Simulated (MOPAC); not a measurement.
## Geometry relaxation, with input and output: CH2ClFO2 (part 1 of 2)

CH2ClFO2, computed with RM1, RHF (MOPAC 23.2.5).

The atoms were displaced at random from an optimised geometry.

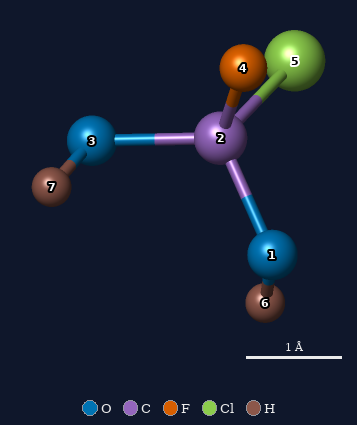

**Figure 1.** The structure as given in the input (ball-and-stick view, seen at a tilt; atoms are numbered from 1 in the order of the input).

Key numbers:

```csv
quantity,value
outcome,converged
total energy,−60.980707 hartree
dispersion energy,0.000000 hartree
heat of formation,−167.50 kcal/mol
basis functions,22
largest force,0.000 eV/Å
HOMO,−12.11 eV
LUMO,−0.90 eV
dipole moment,2.16 D
hardware,"1 thread of Intel Xeon (Granite Rapids), 96 GiB of memory available, shared host"
peak memory,0.067 GiB
```

MOPAC's energies along a path are heats of formation.

The input (ch2clfo2.mop):
```
gnorm=0.02 ef bonds disp cycles=300 precise rm1 aux(precision=9) threads=1
CH2ClFO2 optimise

O     -1.017259     0.077426     0.648094
C     -0.054383    -0.100453    -0.307952
O      1.240208    -0.113205     0.182492
F     -0.350575    -1.260459    -0.914628
Cl    -0.094711     1.166045    -1.545630
H     -0.882602     0.927849     1.024574
H      1.252727    -0.781894     0.895672
```

Launched with:
```bash
mopac ch2clfo2.mop
```

Output:
```
MOPAC v23.2.5
RM1 CALCULATION RESULTS

 *  RM1        - The RM1 Hamiltonian to be used
 *  PRECISE    - TIGHTER CRITERIA TO BE USED
 *  EF         - USE EF ROUTINE FOR MINIMUM SEARCH
 *  THREADS=1  - MULTI-THREADING NOT USED
 *  CYCLES=    - DO A MAXIMUM OF 300 STEPS
 *  GNORM      - EXIT WHEN GRADIENT NORM DROPS BELOW 0.020
 *  AUX        - OUTPUT AUXILIARY INFORMATION
 *  DISP       - PRINT DISPERSION AND HYDROGEN BOND ENERGIES
 *  BONDS      - FINAL BOND-ORDER MATRIX TO BE PRINTED
gnorm=0.02 ef bonds disp cycles=300 precise rm1 aux(precision=9) threads=1
 CH2ClFO2 optimise

   ATOM   CHEMICAL          X               Y               Z
  NUMBER   SYMBOL      (ANGSTROMS)     (ANGSTROMS)     (ANGSTROMS)

     1       O         -1.01725900  *   0.07742600  *   0.64809400  *
     2       C         -0.05438300  *  -0.10045300  *  -0.30795200  *
     3       O          1.24020800  *  -0.11320500  *   0.18249200  *
     4       F         -0.35057500  *  -1.26045900  *  -0.91462800  *
     5      Cl         -0.09471100  *   1.16604500  *  -1.54563000  *
     6       H         -0.88260200  *   0.92784900  *   1.02457400  *
     7       H          1.25272700  *  -0.78189400  *   0.89567200  *

          CARTESIAN COORDINATES

    NO.       ATOM           X           Y           Z

     1         O         -1.0173      0.0774      0.6481
     2         C         -0.0544     -0.1005     -0.3080
     3         O          1.2402     -0.1132      0.1825
     4         F         -0.3506     -1.2605     -0.9146
     5        Cl         -0.0947      1.1660     -1.5456
     6         H         -0.8826      0.9278      1.0246
     7         H          1.2527     -0.7819      0.8957

           Empirical Formula: C H2 O2 F Cl  =     7 atoms

      MOLECULAR POINT GROUP   :   C1

      RHF CALCULATION, NO. OF DOUBLY OCCUPIED LEVELS = 16

          Geometry optimization using EF

          DIAGONAL MATRIX USED AS START HESSIAN
```

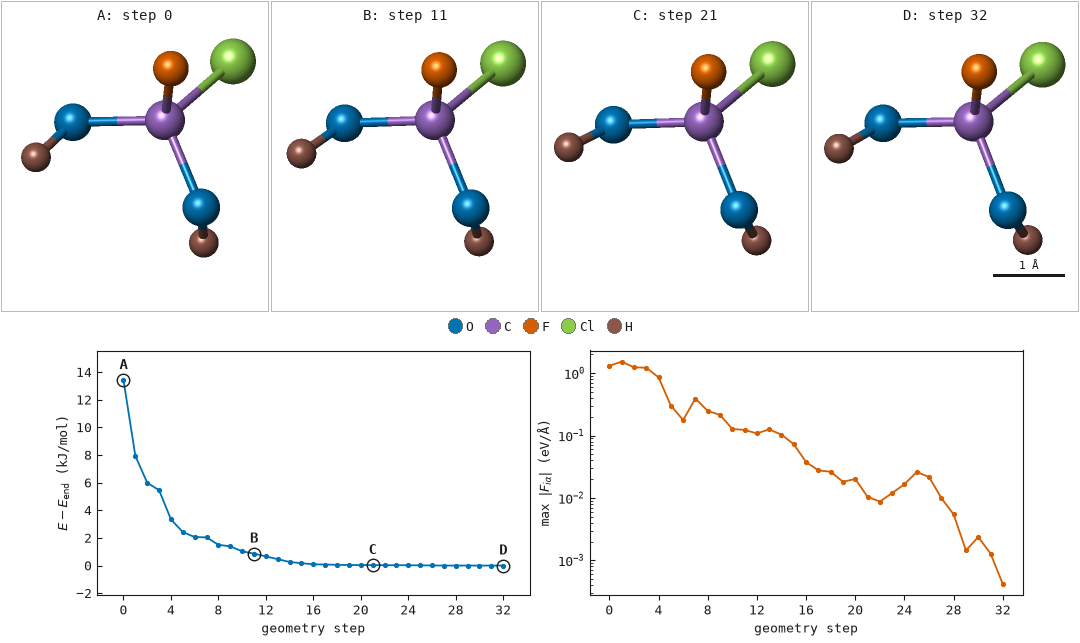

**Figure 2.** Frames of the relaxation (ball-and-stick view, seen at a tilt) above the curves, on which the letters mark them (steps are counted from 0).

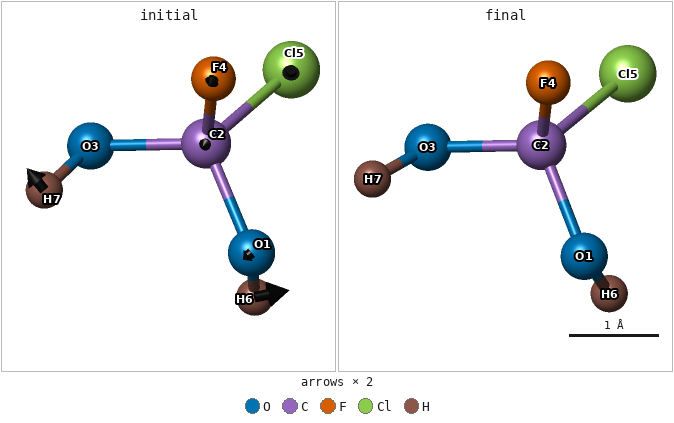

**Figure 3.** Before (left) and after (right) the relaxation, at one scale (ball-and-stick view, seen at a tilt). The black arrows give the displacements, magnified 2 times. The atom that moves furthest after the best rigid fit is H6 (0.20 Å). By element the largest moves are H 0.20 Å, Cl 0.10 Å, F 0.06 Å, O 0.06 Å, C 0.05 Å. Among the contacts that change: C2–Cl5 1.771 → 1.853 Å, O1–H6 0.940 → 0.966 Å, C2–O3 1.384 → 1.369 Å, C2–F4 1.342 → 1.327 Å. Among the angles that change: C2–O3–H7 106.1° → 111.4°, F4–C2–Cl5 107.3° → 111.2°, O3–C2–Cl5 106.0° → 103.4°. Over 32 geometry steps the energy falls by 13.4 kJ/mol. The largest force component goes from 1.3 to 0.00042 eV/Å. (Atoms are counted from 1 in the order of the input.)

```
 CYCLE:     1 TIME:   0.000 TIME LEFT:  2.00D  GRAD.:    66.448 HEAT: -164.2916
 CYCLE:     2 TIME:   0.004 TIME LEFT:  2.00D  GRAD.:    50.924 HEAT: -165.6017
 CYCLE:     3 TIME:   0.000 TIME LEFT:  2.00D  GRAD.:    62.209 HEAT: -166.0668
 CYCLE:     4 TIME:   0.000 TIME LEFT:  2.00D  GRAD.:    51.850 HEAT: -166.1954
 CYCLE:     5 TIME:   0.004 TIME LEFT:  2.00D  GRAD.:    31.800 HEAT: -166.7002
 CYCLE:     6 TIME:   0.000 TIME LEFT:  2.00D  GRAD.:    12.942 HEAT: -166.9203
 CYCLE:     7 TIME:   0.000 TIME LEFT:  2.00D  GRAD.:     8.679 HEAT: -167.0048
 CYCLE:     8 TIME:   0.000 TIME LEFT:  2.00D  GRAD.:    18.974 HEAT: -167.0113
 CYCLE:     9 TIME:   0.004 TIME LEFT:  2.00D  GRAD.:     9.414 HEAT: -167.1391
 CYCLE:    10 TIME:   0.000 TIME LEFT:  2.00D  GRAD.:    13.269 HEAT: -167.1670
 CYCLE:    11 TIME:   0.000 TIME LEFT:  2.00D  GRAD.:     6.176 HEAT: -167.2518
 CYCLE:    12 TIME:   0.000 TIME LEFT:  2.00D  GRAD.:     5.141 HEAT: -167.2925
 CYCLE:    13 TIME:   0.000 TIME LEFT:  2.00D  GRAD.:     6.017 HEAT: -167.3402
 CYCLE:    14 TIME:   0.000 TIME LEFT:  2.00D  GRAD.:     6.391 HEAT: -167.3882
 CYCLE:    15 TIME:   0.004 TIME LEFT:  2.00D  GRAD.:     4.518 HEAT: -167.4369
 CYCLE:    16 TIME:   0.000 TIME LEFT:  2.00D  GRAD.:     2.771 HEAT: -167.4578
 CYCLE:    17 TIME:   0.000 TIME LEFT:  2.00D  GRAD.:     2.117 HEAT: -167.4762
 CYCLE:    18 TIME:   0.000 TIME LEFT:  2.00D  GRAD.:     1.517 HEAT: -167.4816
 CYCLE:    19 TIME:   0.000 TIME LEFT:  2.00D  GRAD.:     1.049 HEAT: -167.4854
 CYCLE:    20 TIME:   0.000 TIME LEFT:  2.00D  GRAD.:     0.975 HEAT: -167.4888
 CYCLE:    21 TIME:   0.000 TIME LEFT:  2.00D  GRAD.:     0.850 HEAT: -167.4908
 CYCLE:    22 TIME:   0.004 TIME LEFT:  2.00D  GRAD.:     0.522 HEAT: -167.4916
 CYCLE:    23 TIME:   0.000 TIME LEFT:  2.00D  GRAD.:     0.432 HEAT: -167.4920
 CYCLE:    24 TIME:   0.000 TIME LEFT:  2.00D  GRAD.:     0.531 HEAT: -167.4924
 CYCLE:    25 TIME:   0.000 TIME LEFT:  2.00D  GRAD.:     0.793 HEAT: -167.4932
 CYCLE:    26 TIME:   0.000 TIME LEFT:  2.00D  GRAD.:     1.119 HEAT: -167.4951
 CYCLE:    27 TIME:   0.000 TIME LEFT:  2.00D  GRAD.:     1.086 HEAT: -167.4971
 CYCLE:    28 TIME:   0.004 TIME LEFT:  2.00D  GRAD.:     0.476 HEAT: -167.4983
 CYCLE:    29 TIME:   0.000 TIME LEFT:  2.00D  GRAD.:     0.212 HEAT: -167.4986
 CYCLE:    30 TIME:   0.000 TIME LEFT:  2.00D  GRAD.:     0.074 HEAT: -167.4986
 CYCLE:    31 TIME:   0.000 TIME LEFT:  2.00D  GRAD.:     0.086 HEAT: -167.4986
 CYCLE:    32 TIME:   0.000 TIME LEFT:  2.00D  GRAD.:     0.045 HEAT: -167.4986
 CYCLE:    33 TIME:   0.000 TIME LEFT:  2.00D  GRAD.:     0.016 HEAT: -167.4986

     GRADIENT =  0.01557 IS LESS THAN CUTOFF =  0.02000

 -------------------------------------------------------------------------------
 gnorm=0.02 ef bonds disp cycles=300 precise rm1 aux(precision=9) threads=1
 CH2ClFO2 optimise

     GEOMETRY OPTIMISED USING EIGENVECTOR FOLLOWING (EF).
     SCF FIELD WAS ACHIEVED

                              RM1 CALCULATION

          FINAL HEAT OF FORMATION =       -167.49865 KCAL/MOL =    -700.81435 KJ/MOL

          TOTAL ENERGY            =     -38265.97100 KCAL/MOL = ELECTRONIC ENERGY + CORE-CORE REPULSION
          ENERGY OF ATOMS         =      38098.47235 KCAL/MOL
                              SUM =       -167.49865 KCAL/MOL
          DISPERSION ENERGY       =          0.00000 KCAL/MOL
                              SUM =       -167.49865 KCAL/MOL = FINAL HEAT OF FORMATION

          TOTAL ENERGY            =      -1659.36956 EV
          ELECTRONIC ENERGY       =      -4312.37714 EV
          CORE-CORE REPULSION     =       2653.00758 EV
          COSMO AREA              =        104.95 SQUARE ANGSTROMS
          COSMO VOLUME            =         90.07 CUBIC ANGSTROMS

          GRADIENT NORM           =          0.01557          =       0.00588 PER ATOM
          IONIZATION POTENTIAL    =         12.104695 EV
          HOMO LUMO ENERGIES (EV) =        -12.105 -0.898
          NO. OF FILLED LEVELS    =         16
          MOLECULAR WEIGHT        =        100.4770         POINT GROUP:  C1

          MOLECULAR DIMENSIONS (Angstroms)

            Atom       Atom       Distance
            H     7   Cl     5     3.45543
            H     6    F     4     2.94371
            O     3    O     1     1.99360

          SCF CALCULATIONS        =         38

          WALL-CLOCK TIME         =      0.031 SECONDS
          COMPUTATION TIME        =      0.028 SECONDS

   ATOM   CHEMICAL          X               Y               Z
  NUMBER   SYMBOL      (ANGSTROMS)     (ANGSTROMS)     (ANGSTROMS)

     1       O         -0.99750705  *   0.07034193  *   0.67122464  *
     2       C         -0.06286760  *  -0.14426180  *  -0.30531863  *
     3       O          1.21731328  *  -0.11925666  *   0.17794564  *
     4       F         -0.35188113  *  -1.30798692  *  -0.87306436  *
     5      Cl         -0.07949391  *   1.22934228  *  -1.54940148  *
     6       H         -1.04307179  *   1.01552449  *   0.86708165  *
     7       H          1.37042802  *  -0.83506255  *   0.81194541  *

                             CARTESIAN COORDINATES

   1    O       -0.997507051     0.070341933     0.671224637
   2    C       -0.062867603    -0.144261803    -0.305318635
   3    O        1.217313275    -0.119256660     0.177945636
   4    F       -0.351881126    -1.307986922    -0.873064359
   5   Cl       -0.079493905     1.229342277    -1.549401483
   6    H       -1.043071788     1.015524495     0.867081648
   7    H        1.370428022    -0.835062550     0.811945406

           Empirical Formula: C H2 O2 F Cl  =     7 atoms

      MOLECULAR POINT GROUP   :   C1

                  EIGENVALUES
 -43.44163 -40.78832 -38.56657 -36.28285 -25.74189 -21.74206 -20.07865 -19.68708
 -17.04713 -16.94026 -15.78451 -14.30464 -13.46765 -13.39801 -12.17853 -12.10469
  -0.89762   1.87089   2.48409   3.63137   4.30791   5.14251

              NET ATOMIC CHARGES AND DIPOLE CONTRIBUTIONS

  ATOM NO.   TYPE          CHARGE      No. of ELECS.   s-Pop       p-Pop
    1          O          -0.343606        6.3436     1.84458     4.49903
    2          C           0.554388        3.4456     1.15409     2.29152
    3          O          -0.343311        6.3433     1.84805     4.49526
    4          F          -0.169818        7.1698     1.91319     5.25663
    5         Cl          -0.206933        7.2069     1.99587     5.21107
    6          H           0.264685        0.7353     0.73532
    7          H           0.244596        0.7554     0.75540
 DIPOLE           X         Y         Z       TOTAL
 POINT-CHG.     0.122    -0.149     2.094     2.103
 HYBRID        -0.036     0.130     0.065     0.150
 SUM            0.086    -0.018     2.159     2.161

          ATOMIC ORBITAL ELECTRON POPULATIONS

     Atom    s        px        py        pz
    1  O   1.84458   1.60469   1.34718   1.54716
    2  C   1.15409   0.79382   0.73310   0.76460
    3  O   1.84805   1.28919   1.57638   1.62970
    4  F   1.91319   1.93675   1.47676   1.84312
    5 Cl   1.99587   1.98460   1.56362   1.66284
    6  H   0.73532
    7  H   0.75540

          BONDING CONTRIBUTION OF EACH M.O.

  0.7225  0.0637  0.8761  0.8484  1.2342  1.7142  1.3552  0.9693  0.7549  0.7488
  0.5538  0.8556  0.3077  0.7077  0.0657  0.0737 -2.1388 -2.0228 -1.9571 -1.9166
 -1.9422 -1.8741

            (VALENCIES)   BOND ORDERS

     1  O     (2.050)     2  C 0.992     6  H 0.903     3  O 0.061     5 Cl 0.058     4  F 0.034

     2  C     (3.800)     1  O 0.992     3  O 0.984     4  F 0.967     5 Cl 0.844

     3  O     (2.027)     2  C 0.984     7  H 0.905     1  O 0.061     4  F 0.050     5 Cl 0.025

     4  F     (1.106)     2  C 0.967     3  O 0.050     5 Cl 0.040     1  O 0.034     6  H 0.012

     5 Cl     (0.999)     2  C 0.844     1  O 0.058     4  F 0.040     7  H 0.026     3  O 0.025

     6  H     (0.930)     1  O 0.903     4  F 0.012

     7  H     (0.940)     3  O 0.905     5 Cl 0.026

 *                    *
 * JOB ENDED NORMALLY *
 *                    *

 TOTAL JOB TIME:             0.03 SECONDS

 == MOPAC DONE ==
```

Trajectory as extended XYZ (Å, eV, eV/Å), 30 of the 33 frames kept, from step=0 to step=32:
```
7
Properties=species:S:1:pos:R:3:forces:R:3 step=0 energy=-7.12436
O    -1.0173    0.0774    0.6481    0.0971  -0.8052  -0.1327
C    -0.0544   -0.1005   -0.3080    0.2705  -1.3111  -0.4747
O     1.2402   -0.1132    0.1825   -1.1365  -0.5256   0.3029
F    -0.3506   -1.2605   -0.9146    0.2780   0.2648   0.6277
Cl   -0.0947    1.1660   -1.5456    0.0919   1.1437  -0.6949
H    -0.8826    0.9278    1.0246   -0.0780   1.0126   0.5266
H     1.2527   -0.7819    0.8957    0.4771   0.2209  -0.1549
7
Properties=species:S:1:pos:R:3:forces:R:3 step=1 energy=-7.18117
O    -1.0140    0.0675    0.6493    0.3016   0.2166   0.1256
C    -0.0507   -0.1190   -0.3150   -0.0736   0.6449   0.5757
O     1.2291   -0.1201    0.1868   -0.4425  -0.1035   0.0611
F    -0.3477   -1.2564   -0.8993   -0.1608  -1.5338  -0.5300
Cl   -0.0946    1.1820   -1.5577    0.1096   0.8158  -0.4230
H    -0.8828    0.9432    1.0347   -0.1606   0.0444   0.0272
H     1.2586   -0.7783    0.8928    0.4263  -0.0844   0.1635
7
Properties=species:S:1:pos:R:3:forces:R:3 step=2 energy=-7.20134
O    -1.0059    0.0638    0.6585    0.0534   0.6327   0.3337
C    -0.0479   -0.1208   -0.2982   -1.1987  -1.2029  -1.2432
O     1.2137   -0.1277    0.1933    0.6056   0.2339   0.0350
F    -0.3468   -1.2880   -0.9008    0.3111   0.9158   0.6150
Cl   -0.0937    1.2112   -1.5791    0.1092   0.1300   0.1385
H    -0.8849    0.9571    1.0438   -0.2008  -0.4116  -0.2046
H     1.2702   -0.7769    0.8967    0.3201  -0.2978   0.3257
7
Properties=species:S:1:pos:R:3:forces:R:3 step=3 energy=-7.20691
O    -1.0014    0.0753    0.6772    0.5358  -0.9183  -1.2250
C    -0.0631   -0.1377   -0.3282   -0.1599   0.0268   0.9882
O     1.2140   -0.1261    0.2009   -0.5898  -0.1994  -0.2206
F    -0.3423   -1.3064   -0.8979    0.0083   0.5021   0.3296
Cl   -0.0922    1.2287   -1.5837    0.0587  -0.2037   0.2697
H    -0.8900    0.9478    1.0352    0.0555   0.6262   0.1100
H     1.2807   -0.7857    0.9185    0.0914   0.1663  -0.2520
7
Properties=species:S:1:pos:R:3:forces:R:3 step=4 energy=-7.22880
O    -0.9949    0.0702    0.6583   -0.5661  -0.0684   0.3168
C    -0.0700   -0.1393   -0.3156    0.8591   0.3394  -0.0355
O     1.2124   -0.1261    0.1937   -0.3379  -0.3019   0.0938
F    -0.3422   -1.2977   -0.8902   -0.1452  -0.2950  -0.1107
Cl   -0.0919    1.2260   -1.5787    0.0603  -0.0823   0.1745
H    -0.8901    0.9521    1.0339   -0.0073   0.1288  -0.0845
H     1.2829   -0.7857    0.9171    0.1371   0.2794  -0.3545
7
Properties=species:S:1:pos:R:3:forces:R:3 step=6 energy=-7.24202
O    -1.0027    0.0711    0.6576   -0.0918  -0.0667  -0.0167
C    -0.0627   -0.1360   -0.3161    0.0093   0.0060   0.0320
O     1.2119   -0.1264    0.1901   -0.0380   0.1056  -0.1531
F    -0.3430   -1.2988   -0.8886   -0.0581  -0.0554  -0.0055
Cl   -0.0907    1.2223   -1.5711    0.0689   0.0096   0.0808
H    -0.8915    0.9574    1.0203   -0.0682   0.1197  -0.0270
H     1.2881   -0.7781    0.8979    0.1779  -0.1188   0.0894
```
